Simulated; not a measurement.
# Pt: single-point calculation

The run: single-point calculation of Pt (P6₃/mmc, 2 atoms in the cell). Method and program: DFT, PBEsol, plane waves, PAW.

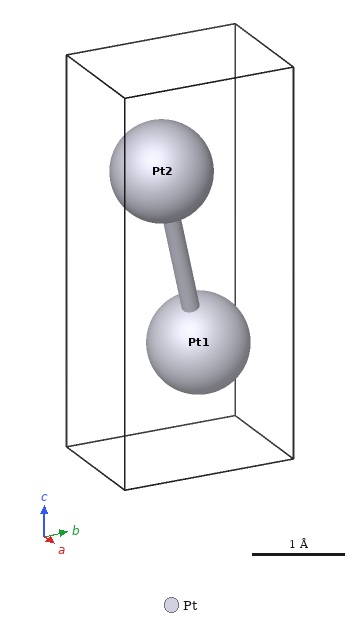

**Figure 1.** The structure as given in the input (ball-and-stick view of the cell of the calculation, seen slightly off an axis; atoms are numbered from 1 in the order of the input). An atom can appear more than once, as a periodic image.

**The input**
```yaml
crystal:
  lattice:
    - [2.5884074569, 0.0, 0.0]
    - [-1.2942037284, 2.241626613, 0.0]
    - [0.0, 0.0, 4.3825815134]
  atoms:
    - { symbol: Pt, position: [0.3333333333, 0.6666666667, 0.25] }
    - { symbol: Pt, position: [0.6666666667, 0.3333333333, 0.75] }
kpoints:
  mp_grid: { grid: [17, 17, 10] }
  band_path:
    path:
      - [0.0, 0.0, 0.0]
      - [0.5, 0.0, 0.0]
      - [0.3333333333, 0.3333333333, 0.0]
      - [0.0, 0.0, 0.0]
      - [0.0, 0.0, 0.5]
      - [0.5, 0.0, 0.5]
      - [0.3333333333, 0.3333333333, 0.5]
      - [0.0, 0.0, 0.5]
      - [0.5, 0.0, 0.5]
    npoints: 8
  KSPACING: 60
scf:
  occupations: { method: fermi_dirac, width: 0.05 }
  max_iter: 50
hamiltonian:
  xc: pbesol
  pseudopotentials: { kind: paw }
output:
  forces: true
  stress: true
  eigenvalues: true
  populations: true
```

Run on 1 thread of Arm Neoverse V1, 112 GiB of memory available, shared host.

Launched with:
```bash
dft run input.yaml --threads 1 --pin off --max-ram 2048MiB --backend cpu --events-out ev --progress --plain --runs-dir out
```

**The program's output**
```
Error: YAML parse error: error: line 23 column 3: unknown field `KSPACING`, expected one of mp_grid, list, band_path, initial_grid, further_shifts
  --> <input>:23:3
   |
21 |       - [0.5, 0.0, 0.5]
22 |     npoints: 8
23 |   KSPACING: 60
   |   ^ unknown field `KSPACING`, expected one of mp_grid, list, band_path, initial_grid, further_shifts
24 | scf:
25 |   occupations: { method: fermi_dirac, width: 0.05 }
   |
```

**What the run reported**

| quantity | value |
| --- | --- |
| outcome | refused by the program |
| space group (tolerance 0.01 Å) | P6₃/mmc (194) |

The input was spoiled on purpose: a keyword of another program (`kpoints.KSPACING`). The program refused the input: “YAML parse error: error: line 23 column 3: unknown field `KSPACING`, expected one of mp_grid, list, band_path, initial_grid, further_shifts --> <input>:23:3 | 21 | - [0.5, 0.0, 0.5] 22 | npoints: 8 23 | KSPACING: 60 | ^ unknown field `KSPACING`, expected one of mp_grid, list, band_path, initial_grid, further_shifts 24 …”

Timing: the run behind this (2 atoms in its input) lasted 0.03 s of wall time on one thread of Arm Neoverse V1. The machine was shared, so the time is rough. The program was a development build.
